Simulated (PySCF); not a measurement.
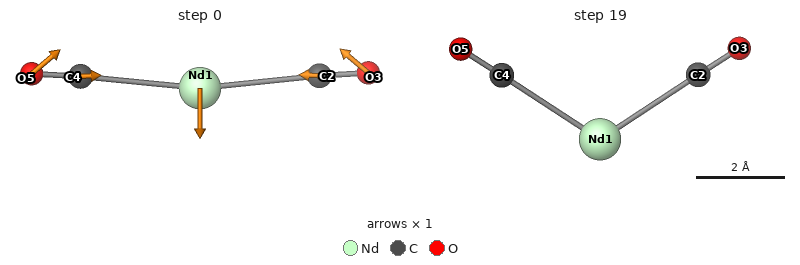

The structure of NdC₂O₂ (charge +3) before (left) and after (right) a relaxation, at one scale. The orange arrows give the displacements, at their true length.

The picture is a ball-and-stick view, seen face on.

The start is a saddle point found before, displaced along its imaginary mode.

Computed with RKS PBE0, Nd lcecp-1-SVP with ECP49, C def2-SVP, O def2-SVP; non-relativistic Hamiltonian with scalar-relativistic core potentials; density fitting (PySCF 2.14.0).

Input file:
```
mol = gto.M(atom='''
Nd    -0.08792     0.00409    -0.00000
C      0.18700    -0.00869     2.72039
O      0.24973    -0.01161     3.83253
C      0.18700    -0.00869    -2.72039
O      0.24973    -0.01161    -3.83253''',
    basis={'Nd': 'lcecp-1-SVP', 'C': 'def2-SVP', 'O': 'def2-SVP'},
    ecp={'Nd': 'lcecp-1-SVP'},
    charge=3, spin=0)
mf = dft.RKS(mol, xc='PBE0')
mf.grids.atom_grid = (50, 194)  # f atoms: at least (60, 302), unpruned
mf = mf.density_fit()  # Nd AutoAux, C def2-universal-JKFIT, O def2-universal-JKFIT
mf.conv_tol = 1e-08; mf.max_cycle = 55
mf.kernel(dm0)
# quasi-Newton relaxation in Cartesian coordinates to a largest gradient under 0.00045 Eh/bohr, steps kept in the point group
```

Command:
```bash
OMP_NUM_THREADS=2 python run.py
```

### Describe what moved and what it gained.

After 19 geometry steps the energy has fallen by 0.157 eV. Largest force component: 0.25 eV/Å at the start, 0.0095 eV/Å at the end. The forces were under the threshold at step 17 (counted from 0), but the run went on from there. The atom that moves furthest after the best rigid fit is Nd1 (1.16 Å). Largest moves by element: Nd 1.16 Å, O 0.87 Å, C 0.49 Å. Some distances before and after: Nd1–C2 2.734 → 2.671 Å. Bond angles that change, for instance: C2–Nd1–C4 168.4° → 113.6°. Cost: 55 s on 2 threads of Arm Neoverse V1, on a shared host, peak memory 0.98 GiB.
